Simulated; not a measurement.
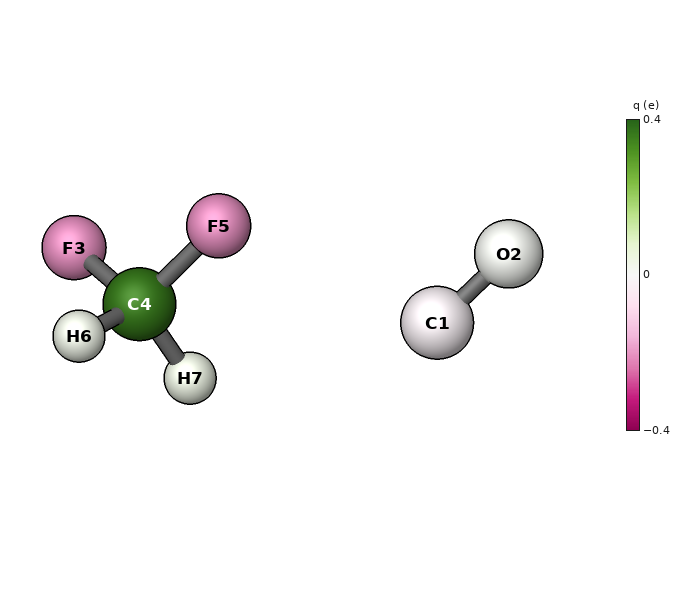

Atoms are coloured by their Mulliken charges. Computed geometry: PBE-D4/def2-SVP optimisation. No frequency run is at hand to confirm it as a minimum. Method: RKS PBE-D4/def2-SVP.

Q: Which atom carries the highest charge (most positive or least negative)?

A: C4 (0.36 e).

Q: And the lowest?

A: F3, F5 (−0.21 e).

Give the Mulliken charges atom by atom.

```json
{"atom": "C1", "value (e)": "−0.02"}
{"atom": "O2", "value (e)": "0.01"}
{"atom": "F3", "value (e)": "−0.21"}
{"atom": "C4", "value (e)": "0.36"}
{"atom": "F5", "value (e)": "−0.21"}
{"atom": "H6", "value (e)": "0.03"}
{"atom": "H7", "value (e)": "0.03"}
```

Mulliken values depend strongly on the basis set and can even reverse the polarity of a bond.

The run behind this (7 atoms in its input) needed 11 s of wall time on 4 threads of Arm Neoverse V1. The host was shared, and the program was a development build.
